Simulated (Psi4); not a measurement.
# Excited-state calculation, with input and output: SnF2 (part 1 of 2)

SnF2, computed with EOM-CCSD/def2-SVP, RHF, core potentials def2 (Psi4 1.11).

The geometry comes from this level: GFN2-xTB.

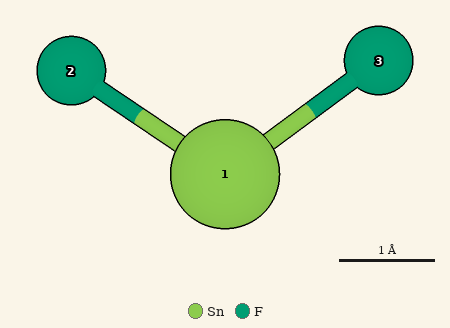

The structure (ball-and-stick view, seen at a tilt; atoms are numbered from 1 in the order of the input). Sticks mark near contacts. Bond lengths as drawn: F–Sn 2.08 Å.

Input (job.py)
```python
import psi4

psi4.set_memory(1600000000)
psi4.set_num_threads(1)
psi4.core.set_output_file('run.log', False)

with open('f2sn.xyz') as f:
    atoms = ''.join(f.readlines()[2:])
m = psi4.geometry('0 1\n' + atoms + 'symmetry c1')

psi4.set_options({
    'num_frozen_docc': 6,
    'scf_type': 'pk',
    'roots_per_irrep': [4],
    'e_convergence': 1e-07,
})

E = psi4.energy('eom-ccsd/def2-SVP')
print(f'eom-ccsd/def2-SVP energy: {E:.10f} Eh')
```

File f2sn.xyz
```
3
F2Sn
Sn     0.005290    -0.007560    -0.865150
F      1.618310    -0.021230     0.443060
F     -1.623610     0.028790     0.422090
```

Command:
```bash
python job.py
```

The program's output
```
=> Loading Basis Set <=

    Name: DEF2-SVP
    Role: ORBITAL
    Keyword: BASIS

    !!!  WARNING: ECP capability is in beta. Please check occupations closely.  !!!

         ---------------------------------------------------------
                                   SCF
                              RHF Reference
                        1 Threads,   1525 MiB Core
         ---------------------------------------------------------

  ==> Geometry <==

    Molecular point group: c1
    Full point group: Cs

    Geometry (in Angstrom), charge = 0, multiplicity = 1:

       Center              X                  Y                   Z               Mass
    ------------   -----------------  -----------------  -----------------  -----------------
         SN          -0.001952703401    -0.312296116738     0.000000000000   119.902201630000
         F           -1.614991003129     0.995962740297     0.000000000000    18.998403162730
         F            1.627314851345     0.974991957141    -0.000000000000    18.998403162730

  Running in c1 symmetry.

  Rotational constants: A =      0.34689  B =      0.16880  C =      0.11355 [cm^-1]
  Rotational constants: A =  10399.38430  B =   5060.62257  C =   3404.09673 [MHz]
  Nuclear repulsion =  114.128845380918179

  Charge       = 0
  Multiplicity = 1
  Electrons    = 40
  Nalpha       = 20
  Nbeta        = 20

  ==> Algorithm <==

  SCF Algorithm Type is PK.
  DIIS enabled.
  MOM disabled.
  Fractional occupation disabled.
  Guess Type is SAD.
  Energy threshold   = 1.00e-07
  Density threshold  = 1.00e-08
  Integral threshold = 1.00e-12

  ==> Primary Basis <==

  Basis Set: DEF2-SVP
    Blend: DEF2-SVP
    Number of shells: 22
    Number of basis functions: 54
    Number of Cartesian functions: 58
    Spherical Harmonics?: true
    Max angular momentum: 2

  Core potential: DEF2-SVP
    Number of shells: 4
    Number of ECP primitives: 18
    Number of ECP core electrons: 28
    Max angular momentum: 3

  ==> Integral Setup <==

  Using in-core PK algorithm.
   Calculation information:
      Number of atoms:                   3
      Number of AO shells:              22
      Number of primitives:             47
      Number of atomic orbitals:        58
      Number of basis functions:        54

      Integral cutoff                 1.00e-12
      Number of threads:                 1

  Performing in-core PK
  Using 2206710 doubles for integral storage.
  We computed 29398 shell quartets total.
  Whereas there are 32131 unique shell quartets.

  ==> DiskJK: Disk-Based J/K Matrices <==

    J tasked:                  Yes
    K tasked:                  Yes
    wK tasked:                  No
    Memory [MiB]:             1144
    Schwarz Cutoff:          1E-12

  Minimum eigenvalue in the overlap matrix is 7.1507656309E-02.
  Reciprocal condition number of the overlap matrix is 2.3631920190E-02.
    Using symmetric orthogonalization.

  ==> Pre-Iterations <==

  SCF Guess: Superposition of Atomic Densities via on-the-fly atomic UHF (no occupation information).

   -------------------------
    Irrep   Nso     Nmo
   -------------------------
     A         54      54
   -------------------------
    Total      54      54
   -------------------------

  ==> Iterations <==

                        Total Energy        Delta E     RMS |[F,P]|

   @RHF iter SAD:  -409.50434778527858   -4.09504e+02   0.00000e+00
   @RHF iter   1:  -411.97878498579854   -2.47444e+00   1.07807e-02 ADIIS/DIIS
   @RHF iter   2:  -412.04824198771973   -6.94570e-02   8.53821e-03 ADIIS/DIIS
   @RHF iter   3:  -412.11467993563741   -6.64379e-02   5.00474e-04 ADIIS/DIIS
   @RHF iter   4:  -412.11547845760708   -7.98522e-04   2.14025e-04 ADIIS/DIIS
   @RHF iter   5:  -412.11566878956609   -1.90332e-04   4.98473e-05 DIIS
   @RHF iter   6:  -412.11568366830699   -1.48787e-05   1.26315e-05 DIIS
   @RHF iter   7:  -412.11568461756951   -9.49263e-07   2.49422e-06 DIIS
   @RHF iter   8:  -412.11568464391934   -2.63498e-08   8.16316e-07 DIIS
   @RHF iter   9:  -412.11568464521451   -1.29518e-09   3.28540e-07 DIIS
   @RHF iter  10:  -412.11568464548111   -2.66596e-10   5.91826e-08 DIIS
   @RHF iter  11:  -412.11568464549629   -1.51772e-11   8.66913e-09 DIIS
  Energy and wave function converged.

  ==> Post-Iterations <==

    Orbital Energies [Eh]
    ---------------------

    Doubly Occupied:

       1A    -26.202727     2A    -26.202615     3A     -5.934761
       4A     -4.126471     5A     -4.119663     6A     -4.117991
       7A     -1.458048     8A     -1.452399     9A     -1.389287
      10A     -1.387174    11A     -1.383439    12A     -1.378785
      13A     -1.361795    14A     -0.657563    15A     -0.579065
      16A     -0.569871    17A     -0.566496    18A     -0.556150
      19A     -0.550725    20A     -0.425208

    Virtual:

      21A     -0.016029    22A      0.076531    23A      0.086303
      24A      0.253883    25A      0.334500    26A      0.382867
      27A      0.389759    28A      0.488675    29A      0.501560
      30A      0.518853    31A      0.563013    32A      0.704054
      33A      1.522413    34A      1.560648    35A      1.566164
      36A      1.580257    37A      1.600460    38A      1.650921
      39A      1.953443    40A      1.966337    41A      3.522996
      42A      3.535724    43A      3.536385    44A      3.538712
      45A      3.540453    46A      3.549647    47A      3.551493
      48A      3.578790    49A      3.590270    50A      3.642577
      51A     14.852255    52A     15.155186    53A     15.522521
      54A     52.192276

    Final Occupation by Irrep:
              A
    DOCC [    20 ]
    NA   [    20 ]
    NB   [    20 ]

  @RHF Final Energy:  -412.11568464549629

   => Energetics <=

    Nuclear Repulsion Energy =            114.1288453809181789
    One-Electron Energy =                -883.6485936999447404
    Two-Electron Energy =                 357.4040636735302883
    Total Energy =                       -412.1156846454962874

Computation Completed

Properties will be evaluated at   0.000000,   0.000000,   0.000000 [a0]

Properties computed using the SCF density matrix

 Multipole Moments:

 ------------------------------------------------------------------------------------
     Multipole            Electronic (a.u.)      Nuclear  (a.u.)        Total (a.u.)
 ------------------------------------------------------------------------------------

 L = 1.  Multiply by 2.5417464519 to convert [e a0] to [Debye]
 Dipole X            :         -0.1393988            0.1284166           -0.0109822
 Dipole Y            :        -22.3907993           20.5376904           -1.8531089
 Dipole Z            :          0.0000000           -0.0000000            0.0000000
 Magnitude           :                                                    1.8531415

 ------------------------------------------------------------------------------------

	total time  =          1 seconds =       0.02 minutes
 MINTS: Wrapper to libmints.

   Calculation information:
      Number of threads:                 1
      Number of atoms:                   3
      Number of AO shells:              22
      Number of SO shells:              22
      Number of primitives:             47
      Number of atomic orbitals:        58
      Number of basis functions:        54

      Number of irreps:                  1
      Integral cutoff                 1.00e-12
      Number of functions per irrep: [  54 ]

 OEINTS: Overlap, kinetic, potential, dipole, and quadrupole integrals
         stored in file 35.

      Computing two-electron integrals...done
      Computed 477472 non-zero two-electron integrals.
        Stored in file 33.

	Wfn Parameters:
	--------------------
	Wavefunction         = CCSD
	Number of irreps     = 1
	Number of MOs        = 54
	Number of active MOs = 48
	AO-Basis             = NONE
	Semicanonical        = false
	Reference            = RHF
	Print Level          = 1

	IRREP	# MOs	# FZDC	# DOCC	# SOCC	# VIRT	# FZVR
	-----	-----	------	------	------	------	------
	 A	   54	    6	    14	    0	    34	    0
	Transforming integrals...
	IWL integrals will be deleted.
	(OO|OO)...
	Presorting SO-basis two-electron integrals.
	Sorting File: SO Ints (nn|nn) nbuckets = 1
	Constructing frozen core operators
	Starting first half-transformation.
	Sorting half-transformed integrals.
	First half integral transformation complete.
	Starting second half-transformation.
	Two-electron integral transformation complete.
	(OO|OV)...
	Starting second half-transformation.
	Two-electron integral transformation complete.
	(OO|VV)...
	Starting second half-transformation.
	Two-electron integral transformation complete.
	(OV|OO)...
	Starting first half-transformation.
	Sorting half-transformed integrals.
	First half integral transformation complete.
	Starting second half-transformation.
	Two-electron integral transformation complete.
	(OV|OV)...
	Starting second half-transformation.
	Two-electron integral transformation complete.
	(OV|VV)...
	Starting second half-transformation.
	Two-electron integral transformation complete.
	(VV|OO)...
	Starting first half-transformation.
	Sorting half-transformed integrals.
	First half integral transformation complete.
	Starting second half-transformation.
	Two-electron integral transformation complete.
	(VV|OV)...
	Starting second half-transformation.
	Two-electron integral transformation complete.
	(VV|VV)...
	Starting second half-transformation.
	Two-electron integral transformation complete.
	Frozen core energy     =   -351.44243258445937

	Size of irrep 0 of <ab|cd> integrals:      1.336 (MW) /     10.691 (MB)
	Total:                                     1.336 (MW) /     10.691 (MB)

	Size of irrep 0 of <ia|bc> integrals:      0.550 (MW) /      4.402 (MB)
	Total:                                     0.550 (MW) /      4.402 (MB)

	Size of irrep 0 of tijab amplitudes:       0.227 (MW) /      1.813 (MB)
	Total:                                     0.227 (MW) /      1.813 (MB)

	Nuclear Rep. energy          =    114.12884538091818
	SCF energy                   =   -412.11568464549629
	One-electron energy          =   -322.17218330566118
	Two-electron energy          =    147.37008586370490
	Reference energy             =   -412.11568464549748

	total time  =          1 seconds =       0.02 minutes
            **************************
            *                        *
            *        CCENERGY        *
            *                        *
            **************************

    Nuclear Rep. energy (wfn)     =  114.128845380918179
    SCF energy          (wfn)     = -412.115684645496287
    Reference energy    (file100) = -412.115684645497481

    Input parameters:
    -----------------
    Wave function   =     CCSD
    Reference wfn   =     RHF
    Brueckner       =     No
    Memory (Mbytes) =     1600.0
    Maxiter         =     50
    R_Convergence   =     1.0e-07
    E_Convergence   =     1.0e-07
    Restart         =     Yes
    DIIS            =     Yes
    AO Basis        =     NONE
    ABCD            =     NEW
    Cache Level     =     2
    Cache Type      =     LOW
    Print Level     =     1
    Num. of threads =     1
    # Amps to Print =     10
    Print MP2 Amps? =     No
    Analyze T2 Amps =     No
    Print Pair Ener =     No
    Local CC        =     No
    SCS-MP2         =     False
    SCSN-MP2        =     False
    SCS-CCSD        =     False

MP2 correlation energy -0.4687329641093502
                Solving CC Amplitude Equations
                ------------------------------
  Iter             Energy              RMS        T1Diag      D1Diag    New D1Diag    D2Diag
  ----     ---------------------    ---------   ----------  ----------  ----------   --------
     0        -0.468732964109350    0.000e+00    0.000000    0.000000    0.000000    0.137016
     1        -0.459997300170890    9.727e-02    0.015009    0.050936    0.050936    0.167364
     2        -0.473077989558376    4.432e-02    0.013156    0.043801    0.043801    0.178585
     3        -0.478154384815906    2.082e-02    0.016762    0.058873    0.058873    0.189400
     4        -0.478093133484589    5.935e-03    0.017795    0.063015    0.063015    0.190770
     5        -0.477892426449250    2.795e-03    0.018294    0.066042    0.066042    0.190494
     6        -0.477939138261545    1.105e-03    0.018512    0.067444    0.067444    0.190312
     7        -0.477947259478789    4.491e-04    0.018584    0.068057    0.068057    0.190196
     8        -0.477938925086571    1.670e-04    0.018599    0.068262    0.068262    0.190145
     9        -0.477943104985176    6.002e-05    0.018599    0.068307    0.068307    0.190144
    10        -0.477942570330597    2.340e-05    0.018599    0.068325    0.068325    0.190146
    11        -0.477942183900140    7.779e-06    0.018598    0.068326    0.068326    0.190146
    12        -0.477942064879975    2.678e-06    0.018598    0.068328    0.068328    0.190146
    13        -0.477941988844711    1.086e-06    0.018598    0.068328    0.068328    0.190146
    14        -0.477941955412086    3.779e-07    0.018598    0.068328    0.068328    0.190146
    15        -0.477941947891059    1.542e-07    0.018598    0.068328    0.068328    0.190146
    16        -0.477941948702403    6.796e-08    0.018598    0.068328    0.068328    0.190146

    Iterations converged.

    Largest TIA Amplitudes:
             10   0         0.0671322589
              8   1         0.0412383896
              7   2         0.0351714396
              9   2        -0.0268851149
              7   5         0.0139913490
              8   6        -0.0135717154
             11   8         0.0113739105
             10   7        -0.0105940212
              9   9        -0.0105109591
             12   1        -0.0094235065

    Largest TIjAb Amplitudes:
     13  13   0   0        -0.0818769489
     13  13   1   1        -0.0609780591
     13  13   2   2        -0.0439058219
      7  13   0   0        -0.0407235324
     13   7   0   0        -0.0407235324
     13  13   1   6         0.0322407861
     13  13   6   1         0.0322407861
     13  13   0   7        -0.0297827590
     13  13   7   0        -0.0297827590
     13  13   0   4        -0.0283196010

    SCF energy       (wfn)                    = -412.115684645496287
    Reference energy (file100)                = -412.115684645497481

    Opposite-spin MP2 correlation energy      =   -0.340137099838562
    Same-spin MP2 correlation energy          =   -0.128595864270788
    Singles MP2 correlation energy            =   -0.000000000000000
    MP2 correlation energy                    =   -0.468732964109350
      * MP2 total energy                      = -412.584417609606817

    Opposite-spin CCSD correlation energy     =   -0.364923935288997
    Same-spin CCSD correlation energy         =   -0.113018013413407
    Singles CCSD correlation energy           =    0.000000000000000
    CCSD correlation energy                   =   -0.477941948702403
      * CCSD total energy                     = -412.593626594199861

			**************************
			*                        *
			*         CCHBAR         *
			*                        *
			**************************

	**********************************************************
	*  CCEOM: An Equation of Motion Coupled Cluster Program  *
	**********************************************************
```

The Psi4 run behind this (3 atoms in its input) needed 29 s (wall time) on one thread of AMD EPYC 7B13 (Zen 3). The host was shared with other jobs, which can slow a run.
